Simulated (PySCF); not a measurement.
**Changing the system itself: GaB (triplet)**

One physical setting of the base script is moved in each run, with the edits that it forces.

The runs use PySCF 2.14.0; each script names its method and basis.

2 further runs of the same task are left out: 2 that didn't finish.

### Step 1. The system as given

GaB (triplet): 2 atoms, charge 0, spin multiplicity 3.

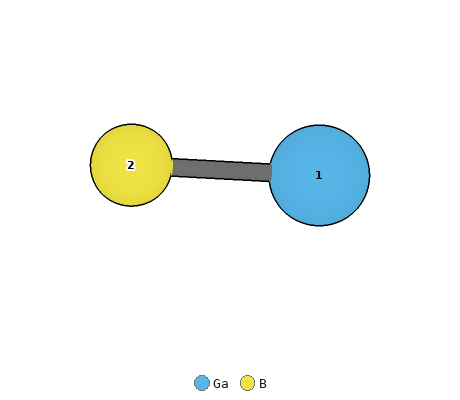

The starting geometry (gallium blue, boron yellow); atoms are numbered from 1 in the order of the file.

### Step 2. Base script

input.py

```python
from pyscf import gto, scf

mol = gto.M(
    atom='Ga 0 0 0; B 0 0 2.02',
    basis='lanl2dz',
    ecp={'Ga': 'lanl2dz'},
    charge=0,
    spin=2,
    verbose=4,
)
mf = scf.UHF(mol)
mf.kernel()
mf.dip_moment()
print('orbital energies (hartree):', [e[max(0, n-3):n+3].round(4) for e, n in zip(mf.mo_energy, mol.nelec)])
```

Command:

```sh
$ OMP_NUM_THREADS=1 python input.py
```

Its log is not repeated here.

Base result: E(SCF) = -26.479167 Eh, ⟨S²⟩ = 2.269, μ = 2.36 D.

The bond length is a typed value, not an optimised one. The triplet is typed in the script; nothing here shows that it is the ground state.

### Step 3. Bond 0.5 Å

Run 1 changes bond length: 2.02 Å → 0.5 Å.

Edit input.py of step 2 so:

```diff
@@ -3,3 +3,3 @@
 mol = gto.M(
-    atom='Ga 0 0 0; B 0 0 2.02',
+    atom='Ga 0 0 0; B 0 0 0.5',
     basis='lanl2dz',
```

Command:

```sh
$ OMP_NUM_THREADS=1 python input.py
```

The log of the run:

```text
PySCF version 2.14.0

[INPUT] verbose = 4
[INPUT] num. atoms = 2
[INPUT] num. electrons = 8
[INPUT] charge = 0
[INPUT] spin (= nelec alpha-beta = 2S) = 2
[INPUT] symmetry False subgroup None
[INPUT] Mole.unit = angstrom
[INPUT] Symbol           X                Y                Z      unit          X                Y                Z       unit  Magmom
[INPUT]  1 Ga     0.000000000000   0.000000000000   0.000000000000 AA    0.000000000000   0.000000000000   0.000000000000 Bohr   0.0
[INPUT]  2 B      0.000000000000   0.000000000000   0.500000000000 AA    0.000000000000   0.000000000000   0.944863062283 Bohr   0.0

nuclear repulsion = 15.8753163276
number of shells = 9
number of NR pGTOs = 37
number of NR cGTOs = 17
basis = lanl2dz
ecp = {'Ga': 'lanl2dz'}

******** <class 'pyscf.scf.uhf.UHF'> ********
method = UHF
initial guess = minao
damping factor = 0
level_shift factor = 0
DIIS = <class 'pyscf.scf.diis.CDIIS'>
diis_start_cycle = 1
diis_space = 8
diis_damp = 0
SCF conv_tol = 1e-09
SCF conv_tol_grad = None
SCF max_cycles = 50
direct_scf = True
direct_scf_tol = 1e-13
number electrons alpha = 5  beta = 3
Set gradient conv threshold to 3.16228e-05
init E= -7.64177813971811
[... the frontier-level lines of each cycle are left out ...]

cycle= 1 E= -19.3415620938105  delta_E= -11.7  |g|= 0.279  |ddm|= 2.16
cycle= 2 E= -19.402683617791  delta_E= -0.0611  |g|= 0.0481  |ddm|= 0.954
cycle= 3 E= -19.405610309913  delta_E= -0.00293  |g|= 0.0152  |ddm|= 0.21
cycle= 4 E= -19.40605952042  delta_E= -0.000449  |g|= 0.00535  |ddm|= 0.0684
cycle= 5 E= -19.4061258727879  delta_E= -6.64e-05  |g|= 0.00183  |ddm|= 0.0384
cycle= 6 E= -19.4061342779146  delta_E= -8.41e-06  |g|= 0.0003  |ddm|= 0.0215
cycle= 7 E= -19.4061344425639  delta_E= -1.65e-07  |g|= 6.99e-05  |ddm|= 0.00255
cycle= 8 E= -19.4061344521093  delta_E= -9.55e-09  |g|= 1.3e-05  |ddm|= 0.000489
cycle= 9 E= -19.4061344525212  delta_E= -4.12e-10  |g|= 2.96e-06  |ddm|= 8.6e-05
Extra cycle  E= -19.4061344525381  delta_E= -1.69e-11  |g|= 1.56e-06  |ddm|= 9.36e-06
converged SCF energy = -19.4061344525381  <S^2> = 2.0022889  2S+1 = 3.0015256
Dipole moment(X, Y, Z, Debye): -0.00000,  0.00000, -0.19850
orbital energies (hartree): [array([-0.4594, -0.4092, -0.3798,  0.1285,  0.1406,  0.1443]), array([-8.3829, -0.7143, -0.3622, -0.0136,  0.0144,  0.1544])]
```

Run time: 0.95 s. Hardware: 1 thread of Arm Neoverse N1, shared host.

The geometry (0.5 Å) was meant as a poor choice, so the numbers below may not describe GaB (triplet) as the base run means it. Result: E(SCF) = -19.406134 Eh, 9 cycles, ⟨S²⟩ = 2.002, μ = 0.20 D.

### Step 4. PCM, ε = 4.71

Run 2 changes solvent: none (gas phase) → PCM, ε = 4.71.

Edit input.py of step 2 so:

```diff
@@ -1,2 +1,2 @@
-from pyscf import gto, scf
+from pyscf import gto, scf, solvent
 
@@ -11,2 +11,4 @@
 mf = scf.UHF(mol)
+mf = solvent.PCM(mf)
+mf.with_solvent.eps = 4.71
 mf.kernel()
```

Command:

```sh
$ OMP_NUM_THREADS=1 python input.py
```

The log of the run:

```text
[... 11 set-up lines left out, the same as in an earlier log ...]
[INPUT]  2 B      0.000000000000   0.000000000000   2.020000000000 AA    0.000000000000   0.000000000000   3.817246771621 Bohr   0.0
[... 1 set-up line left out, the same as in an earlier log ...]
nuclear repulsion = 3.92953374445545
[... 6 set-up lines left out, the same as in an earlier log ...]
******** <class 'pyscf.solvent._attach_solvent.PCMUHF'> ********
method = PCMUHF
[... 13 set-up lines left out, the same as in an earlier log ...]
******** <class 'pyscf.solvent.pcm.PCM'> (In testing) ********
[... 1 set-up line left out, the same as in an earlier log ...]
WARN: PCM is an experimental feature. It is still in testing.
Features and APIs may be changed in the future.
[... 1 set-up line left out, the same as in an earlier log ...]
lebedev_order = 29 (302 grids per sphere)
eps = 4.71
frozen = False
[... 1 set-up line left out, the same as in an earlier log ...]
PCM E_diel = -5.62185368833728e-06
Solvent Energy = -5.62185368833728e-06
init E= -16.4842146065956
[... the frontier-level lines of each cycle are left out ...]

PCM E_diel = -0.0358217061209072
Solvent Energy = -0.0358217061209072
cycle= 1 E= -26.4300134802288  delta_E= -9.95  |g|= 0.253  |ddm|=  1.8
PCM E_diel = -0.0094328858201663
Solvent Energy = -0.0094328858201663
cycle= 2 E= -26.4773236620311  delta_E= -0.0473  |g|= 0.0525  |ddm|= 0.532
PCM E_diel = -0.00802653403384076
Solvent Energy = -0.00802653403384076
cycle= 3 E= -26.4844382333216  delta_E= -0.00711  |g|= 0.0283  |ddm|= 0.155
PCM E_diel = -0.00629962228749581
Solvent Energy = -0.00629962228749581
cycle= 4 E= -26.4879283335758  delta_E= -0.00349  |g|= 0.0231  |ddm|= 0.096
PCM E_diel = -0.00588540160305363
Solvent Energy = -0.00588540160305363
cycle= 5 E= -26.4919652040843  delta_E= -0.00404  |g|= 0.0214  |ddm|= 0.118
PCM E_diel = -0.00595189837641836
Solvent Energy = -0.00595189837641836
cycle= 6 E= -26.4942278946037  delta_E= -0.00226  |g|= 0.0217  |ddm|= 0.0628
PCM E_diel = -0.00582122390731604
Solvent Energy = -0.00582122390731604
cycle= 7 E= -26.4922179150229  delta_E= 0.00201  |g|= 0.0207  |ddm|= 0.0595
PCM E_diel = -0.00607548543530187
Solvent Energy = -0.00607548543530187
cycle= 8 E= -26.4844426322522  delta_E= 0.00778  |g|= 0.0143  |ddm|= 0.382
PCM E_diel = -0.00630043312862065
Solvent Energy = -0.00630043312862065
cycle= 9 E= -26.4842250299167  delta_E= 0.000218  |g|= 0.00879  |ddm|= 0.0649
PCM E_diel = -0.0068194188342513
Solvent Energy = -0.0068194188342513
cycle= 10 E= -26.4838922133951  delta_E= 0.000333  |g|= 0.00438  |ddm|= 0.136
PCM E_diel = -0.00668352598499085
Solvent Energy = -0.00668352598499085
cycle= 11 E= -26.4837851390021  delta_E= 0.000107  |g|= 0.00632  |ddm|= 0.127
PCM E_diel = -0.00670032017576802
Solvent Energy = -0.00670032017576802
cycle= 12 E= -26.4838010680181  delta_E= -1.59e-05  |g|= 0.00624  |ddm|= 0.0172
PCM E_diel = -0.00676552118929196
Solvent Energy = -0.00676552118929196
cycle= 13 E= -26.4837985446532  delta_E= 2.52e-06  |g|= 0.00528  |ddm|= 0.0607
PCM E_diel = -0.00676697740485921
Solvent Energy = -0.00676697740485921
cycle= 14 E= -26.4838162604444  delta_E= -1.77e-05  |g|= 0.00523  |ddm|= 0.0592
PCM E_diel = -0.00677599204004994
Solvent Energy = -0.00677599204004994
cycle= 15 E= -26.4840489229877  delta_E= -0.000233  |g|= 0.00404  |ddm|= 0.0785
PCM E_diel = -0.00680326891546865
Solvent Energy = -0.00680326891546865
cycle= 16 E= -26.4840118102931  delta_E= 3.71e-05  |g|= 0.00293  |ddm|= 0.0227
PCM E_diel = -0.00700650638492147
Solvent Energy = -0.00700650638492147
cycle= 17 E= -26.4839112417381  delta_E= 0.000101  |g|= 0.000495  |ddm|= 0.0958
PCM E_diel = -0.0070470104847439
Solvent Energy = -0.0070470104847439
cycle= 18 E= -26.4839114031354  delta_E= -1.61e-07  |g|= 0.000182  |ddm|= 0.00441
PCM E_diel = -0.00706903702470478
Solvent Energy = -0.00706903702470478
cycle= 19 E= -26.4839110863822  delta_E= 3.17e-07  |g|= 6.67e-05  |ddm|= 0.00506
PCM E_diel = -0.00708545848572349
Solvent Energy = -0.00708545848572349
cycle= 20 E= -26.4839110834251  delta_E= 2.96e-09  |g|= 2.01e-05  |ddm|= 0.00371
PCM E_diel = -0.00708305966817268
Solvent Energy = -0.00708305966817268
cycle= 21 E= -26.4839110668507  delta_E= 1.66e-08  |g|= 9.58e-06  |ddm|= 0.001
PCM E_diel = -0.00708271019710348
Solvent Energy = -0.00708271019710348
cycle= 22 E= -26.4839110658921  delta_E= 9.59e-10  |g|= 4.58e-06  |ddm|= 0.000209
PCM E_diel = -0.00708277524342497
Solvent Energy = -0.00708277524342497
Extra cycle  E= -26.48391106596  delta_E= -6.79e-11  |g|= 3.43e-06  |ddm|= 1.47e-05
converged SCF energy = -26.48391106596  <S^2> = 2.2540564  2S+1 = 3.1648421
Dipole moment(X, Y, Z, Debye):  0.00000,  0.00000, -3.99973
orbital energies (hartree): [array([-0.3801, -0.2822, -0.2822,  0.0198,  0.0557,  0.0557]), array([-7.6465, -0.5313, -0.325 ,  0.012 ,  0.0285,  0.0285])]
```

Wall time 2.3 s (1 thread of Arm Neoverse N1, shared host).

Result: E(SCF) = -26.483911 Eh (-0.1291 eV from the base), ⟨S²⟩ = 2.254, μ = 4.00 D.

### Step 5. PCM, ε = 32.6

Run 3 changes solvent: none (gas phase) → PCM, ε = 32.6.

Edit input.py of step 2 so:

```diff
@@ -1,2 +1,2 @@
-from pyscf import gto, scf
+from pyscf import gto, scf, solvent
 
@@ -11,2 +11,4 @@
 mf = scf.UHF(mol)
+mf = solvent.PCM(mf)
+mf.with_solvent.eps = 32.6
 mf.kernel()
```

Command:

```sh
$ OMP_NUM_THREADS=1 python input.py
```

The log of the run:

```text
[... 41 set-up lines left out, the same as in an earlier log ...]
eps = 32.6
[... 2 set-up lines left out, the same as in an earlier log ...]
PCM E_diel = -6.91824628807374e-06
Solvent Energy = -6.91824628807374e-06
init E= -16.4842159029882
[... the frontier-level lines of each cycle are left out ...]

PCM E_diel = -0.043948036302843
Solvent Energy = -0.043948036302843
cycle= 1 E= -26.4383295160999  delta_E= -9.95  |g|= 0.248  |ddm|=  1.8
PCM E_diel = -0.0170259873382245
Solvent Energy = -0.0170259873382245
cycle= 2 E= -26.4789648801097  delta_E= -0.0406  |g|= 0.0476  |ddm|= 0.504
PCM E_diel = -0.0130617984313343
Solvent Energy = -0.0130617984313343
cycle= 3 E= -26.4858649011687  delta_E= -0.0069  |g|= 0.0277  |ddm|= 0.148
PCM E_diel = -0.0101706919451663
Solvent Energy = -0.0101706919451663
cycle= 4 E= -26.4899099280548  delta_E= -0.00405  |g|= 0.0226  |ddm|= 0.112
PCM E_diel = -0.00923471514613482
Solvent Energy = -0.00923471514613482
cycle= 5 E= -26.4936605226847  delta_E= -0.00375  |g|= 0.0214  |ddm|= 0.11
PCM E_diel = -0.00919639261462972
Solvent Energy = -0.00919639261462972
cycle= 6 E= -26.495513719035  delta_E= -0.00185  |g|= 0.0219  |ddm|= 0.0513
PCM E_diel = -0.00892735724348173
Solvent Energy = -0.00892735724348173
cycle= 7 E= -26.4920148626184  delta_E= 0.0035  |g|= 0.0195  |ddm|= 0.108
PCM E_diel = -0.00933037109254996
Solvent Energy = -0.00933037109254996
cycle= 8 E= -26.486727606  delta_E= 0.00529  |g|= 0.0116  |ddm|= 0.281
PCM E_diel = -0.0101111047574639
Solvent Energy = -0.0101111047574639
cycle= 9 E= -26.4858744204547  delta_E= 0.000853  |g|= 0.00637  |ddm|= 0.14
PCM E_diel = -0.0106599516661706
Solvent Energy = -0.0106599516661706
cycle= 10 E= -26.4856608121424  delta_E= 0.000214  |g|= 0.00492  |ddm|= 0.153
PCM E_diel = -0.0107303668231182
Solvent Energy = -0.0107303668231182
cycle= 11 E= -26.4856805651293  delta_E= -1.98e-05  |g|= 0.00472  |ddm|= 0.0222
PCM E_diel = -0.01085584597144
Solvent Energy = -0.01085584597144
cycle= 12 E= -26.4857221847256  delta_E= -4.16e-05  |g|= 0.00383  |ddm|= 0.0189
PCM E_diel = -0.0113939653577367
Solvent Energy = -0.0113939653577367
cycle= 13 E= -26.4858704200235  delta_E= -0.000148  |g|= 0.00106  |ddm|= 0.0989
PCM E_diel = -0.0115180700875248
Solvent Energy = -0.0115180700875248
cycle= 14 E= -26.4858370859844  delta_E= 3.33e-05  |g|= 0.00167  |ddm|= 0.0269
PCM E_diel = -0.0113099298604369
Solvent Energy = -0.0113099298604369
cycle= 15 E= -26.4857820143358  delta_E= 5.51e-05  |g|= 0.00125  |ddm|= 0.0548
PCM E_diel = -0.0108410425863649
Solvent Energy = -0.0108410425863649
cycle= 16 E= -26.4857740130743  delta_E= 8e-06  |g|= 0.00108  |ddm|= 0.109
PCM E_diel = -0.011079270543191
Solvent Energy = -0.011079270543191
cycle= 17 E= -26.485752584853  delta_E= 2.14e-05  |g|= 9.62e-05  |ddm|= 0.0462
PCM E_diel = -0.0110389551705409
Solvent Energy = -0.0110389551705409
cycle= 18 E= -26.4857531757622  delta_E= -5.91e-07  |g|= 0.000179  |ddm|= 0.00918
PCM E_diel = -0.0110647031687046
Solvent Energy = -0.0110647031687046
cycle= 19 E= -26.4857526580926  delta_E= 5.18e-07  |g|= 4.56e-05  |ddm|= 0.00548
PCM E_diel = -0.0110730237334294
Solvent Energy = -0.0110730237334294
cycle= 20 E= -26.485752600133  delta_E= 5.8e-08  |g|= 7.09e-06  |ddm|= 0.00212
PCM E_diel = -0.0110736677863759
Solvent Energy = -0.0110736677863759
cycle= 21 E= -26.4857525992842  delta_E= 8.49e-10  |g|= 1.9e-06  |ddm|= 0.000255
PCM E_diel = -0.0110735253878577
Solvent Energy = -0.0110735253878577
Extra cycle  E= -26.4857525992957  delta_E= -1.15e-11  |g|= 1.34e-06  |ddm|= 7.22e-06
converged SCF energy = -26.4857525992957  <S^2> = 2.2281906  2S+1 = 3.148454
Dipole moment(X, Y, Z, Debye):  0.00000, -0.00000, -4.62023
orbital energies (hartree): [array([-0.3753, -0.2829, -0.2829,  0.0191,  0.0594,  0.0594]), array([-7.64  , -0.529 , -0.3208,  0.0148,  0.0305,  0.0305])]
```

Wall time 2.3 s (1 thread of Arm Neoverse N1, shared host).

Result: E(SCF) = -26.485753 Eh (-0.1792 eV from the base), ⟨S²⟩ = 2.228, μ = 4.62 D.

### Step 6. All runs together

```csv
run,E(SCF) (hartree),from base (eV),cycles,"gap, α spin (eV)",SCF dipole (D)
base,-26.479167,0,25,8.16,2.36
bond 0.5 Å (poor choice),-19.406134,+192.4670,9,13.83,0.20
"PCM, ε = 4.71",-26.483911,-0.1291,22,8.22,4.00
"PCM, ε = 32.6",-26.485753,-0.1792,21,8.22,4.62
```

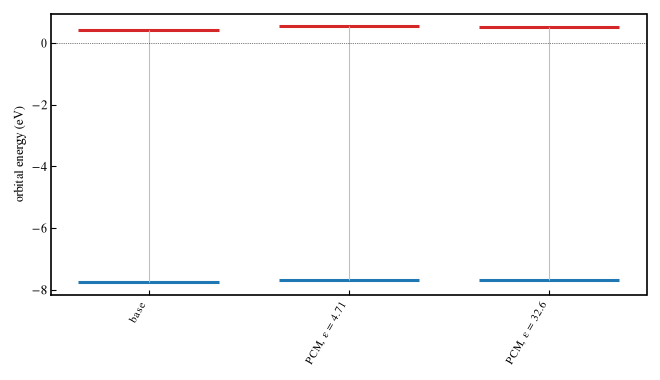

Frontier levels by run: filled blue, empty red. Open-shell runs show the α spin alone. Unsound runs are left out.

**Reading.** Of the runs whose energies can be compared, “bond 0.5 Å” moves the SCF energy most (+192.467 eV). A continuum solvent with ε = 4.71 lowers the energy by 0.129 eV. A continuum solvent with ε = 32.6 lowers the energy by 0.179 eV. With bond 0.5 Å the frontier gap moves by over 1.5 eV, which can mean another electronic state rather than the bond length alone. Rows marked «poor choice» come from settings spoiled on purpose.
